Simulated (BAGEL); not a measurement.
# CHClF2 (difluorochloromethane), run twice

Wanted: the excited states of CHClF2 (difluorochloromethane), CIS/def2-SVP (density fitting with svp-jkfit).

Program for the calculation: BAGEL 1.2.2.

6 further runs of the same task are left out: 2 that didn't finish, 4 set aside as unsound or not needed.

**1. Starting point**

CHClF2: 5 atoms, total charge 0, spin state singlet. As SMILES, `FC(F)Cl`. The coordinates come from a PBE0-D4/def2-TZVP relaxation.

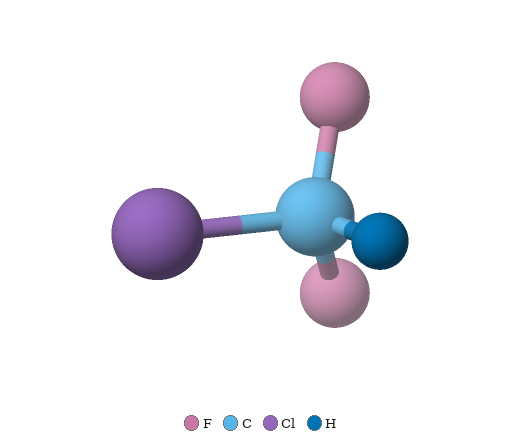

The structure, seen from a chosen angle (fluorine pink, carbon blue, chlorine purple, hydrogen blue).

**2. The input as first written**

Contents of job.json:

```json
{ "bagel" : [

{
  "title" : "molecule",
  "basis" : "svp",
  "df_basis" : "svp-jkfit",
  "angstrom" : "true",
  "geometry" : [
    { "atom" : "F", "xyz" : [       0.038900,      -0.568100,       1.222300 ] },
    { "atom" : "C", "xyz" : [       0.109400,       0.023600,       0.028300 ] },
    { "atom" : "F", "xyz" : [       0.844200,      -0.745900,      -0.776900 ] },
    { "atom" : "Cl", "xyz" : [      -1.511000,       0.208900,      -0.640800 ] },
    { "atom" : "H", "xyz" : [       0.568600,       1.007800,       0.125800 ] }
  ]
},

{ "title" : "hf", "maxiter" : 4 },

{ "title" : "cis", "nstate" : 4 }

]}
```

Launch:

```bash
$ BAGEL_NUM_THREADS=1 BAGEL job.json > job.out
```

What it wrote:

```text
* using 1 threads per process

  ===============================================================
  ===============================================================

  *** Geometry ***

  { "atom" : "F", "xyz" : [      0.073510,     -1.073553,      2.309812 ] },
  { "atom" : "C", "xyz" : [      0.206736,      0.044598,      0.053479 ] },
  { "atom" : "F", "xyz" : [      1.595307,     -1.409547,     -1.468128 ] },
  { "atom" : "Cl", "xyz" : [     -2.855376,      0.394764,     -1.210937 ] },
  { "atom" : "H", "xyz" : [      1.074498,      1.904466,      0.237728 ] },

  Number of auxiliary basis functions:      375

  Since a DF basis is specified, we compute 2- and 3-index integrals:
    o Being stored without compression. Storage requirement is 0.013 GB

  Number of basis functions:       65
  Number of electrons      :       42

    * METHOD: MOLECULE                             0.10

  *** RHF ***

  === Nuclear Repulsion ===
   168.4067449608

      * DIIS with orbital gradients will be used.

  === RHF iteration (svp) ===
      0       -696.31060568          0.02274501           0.03
      1       -696.41929132          0.01502022           0.03
      2       -696.47898669          0.00135198           0.03
      3       -696.48022700          0.00022656           0.03
    * Max iteration reached in SCF.

    * Permanent dipole moment:
           (   -0.205177,    -0.657418,    -0.023928) a.u.

    * METHOD: HF                                   0.19

  === CIS iteration ===

        0     0     0.37338215     0.00375910      0.02
        0     1     0.37550050     0.00364916      0.00
        0     2     0.47958042     0.00196278      0.00
        0     3     0.49219383     0.00171838      0.00

        1     0     0.35707951     0.00091003      0.02
        1     1     0.36049559     0.00085986      0.00
        1     2     0.47039010     0.00095719      0.00
        1     3     0.48598588     0.00068808      0.00

        2     0     0.35630064     0.00028835      0.02
        2     1     0.35979161     0.00029503      0.00
        2     2     0.46684702     0.00081512      0.00
        2     3     0.48471793     0.00035255      0.00

        3     0     0.35619945     0.00010291      0.02
        3     1     0.35970429     0.00010290      0.00
        3     2     0.46345702     0.00149182      0.00
        3     3     0.48454761     0.00019229      0.00

        4     0     0.35618833     0.00003422      0.02
        4     1     0.35969139     0.00004271      0.00
        4     2     0.45726824     0.00156051      0.00
        4     3     0.47725729     0.00174615      0.00

        5     0     0.35618735     0.00001072      0.02
        5     1     0.35968920     0.00001285      0.00
[... 29 lines of this table left out ...]
       11 *   1     0.35968905     0.00000032      0.00
       11     2     0.45328724     0.00000227      0.00
       11     3     0.47346778     0.00000412      0.00

       12 *   0     0.35618726     0.00000016      0.01
       12 *   1     0.35968905     0.00000032      0.00
       12     2     0.45328723     0.00000058      0.00
       12     3     0.47346778     0.00000110      0.00

       13 *   0     0.35618726     0.00000016      0.01
       13 *   1     0.35968905     0.00000032      0.00
       13 *   2     0.45328723     0.00000043      0.00
       13     3     0.47346778     0.00000049      0.00

    * CIS converged

    * Permanent dipole moment: Transition 0 -> 0
           (    0.130552,    -0.027062,     0.055001) a.u.

    * Permanent dipole moment: Transition 0 -> 1
           (   -0.016104,     0.003556,     0.039864) a.u.

    * Permanent dipole moment: Transition 0 -> 2
           (    0.728130,     0.213237,     0.274321) a.u.

    * Permanent dipole moment: Transition 0 -> 3
           (    0.132367,    -0.087605,     0.061109) a.u.

    * METHOD: CIS                                  0.30

  ===============================================================
```

Wall time 0.72 s (1 thread of Arm Neoverse V2, shared host).

**3. Diagnosis**

No converged result was reached.

The cause is that the iteration cap is too low for convergence. To mend it: iteration cap at its default in place of 4.

**4. Second attempt**

Contents of input.json:

```json
{ "bagel": [

{
  "title": "molecule",
  "basis": "svp",
  "df_basis": "svp-jkfit",
  "angstrom": "true",
  "geometry": [
    { "atom": "F", "xyz": [       0.038900,      -0.568100,       1.222300 ] },
    { "atom": "C", "xyz": [       0.109400,       0.023600,       0.028300 ] },
    { "atom": "F", "xyz": [       0.844200,      -0.745900,      -0.776900 ] },
    { "atom": "Cl", "xyz": [      -1.511000,       0.208900,      -0.640800 ] },
    { "atom": "H", "xyz": [       0.568600,       1.007800,       0.125800 ] }
  ]
},

{
  "title": "hf"
},

{
  "title": "cis",
  "nstate": 4
}

]}
```

Launch:

```bash
$ BAGEL_NUM_THREADS=1 BAGEL input.json > input.out
```

What it wrote:

```text
* using 1 threads per process

  ===============================================================
  ===============================================================

  *** Geometry ***

  { "atom" : "F", "xyz" : [      0.073510,     -1.073553,      2.309812 ] },
  { "atom" : "C", "xyz" : [      0.206736,      0.044598,      0.053479 ] },
  { "atom" : "F", "xyz" : [      1.595307,     -1.409547,     -1.468128 ] },
  { "atom" : "Cl", "xyz" : [     -2.855376,      0.394764,     -1.210937 ] },
  { "atom" : "H", "xyz" : [      1.074498,      1.904466,      0.237728 ] },

  Number of auxiliary basis functions:      375

  Since a DF basis is specified, we compute 2- and 3-index integrals:
    o Being stored without compression. Storage requirement is 0.013 GB

  Number of basis functions:       65
  Number of electrons      :       42

    * METHOD: MOLECULE                             0.09

  *** RHF ***

  === Nuclear Repulsion ===
   168.4067449608

      * DIIS with orbital gradients will be used.

  === RHF iteration (svp) ===
      0       -696.31060568          0.02274501           0.03
      1       -696.41929132          0.01502022           0.03
      2       -696.47898669          0.00135198           0.03
      3       -696.48022700          0.00022656           0.03
      4       -696.48026768          0.00007629           0.03
      5       -696.48027280          0.00002217           0.03
      6       -696.48027312          0.00000503           0.03
      7       -696.48027314          0.00000168           0.03
      8       -696.48027314          0.00000049           0.03
      9       -696.48027314          0.00000017           0.03
     10       -696.48027314          0.00000007           0.03
     11       -696.48027314          0.00000002           0.03
     12       -696.48027314          0.00000001           0.03
    * SCF iteration converged.

    * Permanent dipole moment:
           (   -0.201739,    -0.653670,    -0.022875) a.u.

    * METHOD: HF                                   0.42

  === CIS iteration ===

        0     0     0.37351094     0.00376207      0.02
        0     1     0.37569588     0.00365052      0.00
        0     2     0.48021373     0.00196534      0.00
        0     3     0.49297572     0.00171703      0.00

        1     0     0.35719710     0.00091192      0.02
        1     1     0.36069536     0.00085767      0.00
        1     2     0.47096948     0.00096258      0.00
        1     3     0.48675530     0.00068894      0.00

        2     0     0.35641602     0.00028857      0.02
        2     1     0.35999518     0.00029441      0.00
        2     2     0.46738585     0.00082079      0.00
        2     3     0.48548313     0.00035308      0.00

        3     0     0.35631424     0.00010360      0.02
[... 45 lines of this table left out ...]
       12 *   1     0.35989318     0.00000032      0.00
       12     2     0.45373187     0.00000058      0.00
       12     3     0.47407236     0.00000111      0.00

       13 *   0     0.35630184     0.00000016      0.01
       13 *   1     0.35989318     0.00000032      0.00
       13 *   2     0.45373187     0.00000044      0.00
       13     3     0.47407236     0.00000049      0.00

    * CIS converged

    * Permanent dipole moment: Transition 0 -> 0
           (    0.130650,    -0.026989,     0.055034) a.u.

    * Permanent dipole moment: Transition 0 -> 1
           (    0.016003,    -0.003534,    -0.039612) a.u.

    * Permanent dipole moment: Transition 0 -> 2
           (   -0.729953,    -0.213358,    -0.275045) a.u.

    * Permanent dipole moment: Transition 0 -> 3
           (    0.131941,    -0.090083,     0.061159) a.u.

    * METHOD: CIS                                  0.30

  ===============================================================
```

Wall time 0.95 s (1 thread of Arm Neoverse V2, shared host).

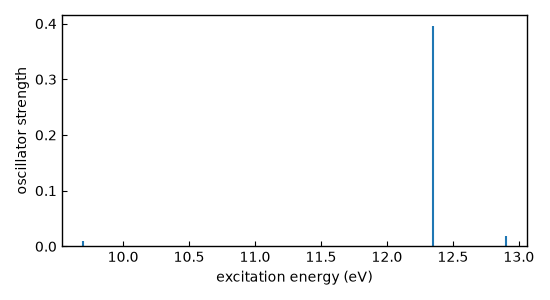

Vertical excitations as sticks.

The roots found:

```csv
excited state,energy (eV),strength
1,9.695,0.0099
2,9.793,0.0009
3,12.347,0.3957
4,12.900,0.0185
```

**5. Summary of results**

Level: CIS/def2-SVP (density fitting with svp-jkfit).

| quantity | value |
| --- | --- |
| ground-state or mean-field energy | -696.48027 Eh |
| lowest excitation energy | 9.70 eV |

In words: The brightest of the 4 transitions from the ground state lies at 12.35 eV (100 nm, f = 0.396); the lowest, at 9.70 eV, has f = 0.010. The basis has no diffuse functions, so Rydberg states are missing or pushed up, and the true lowest state may lie lower.
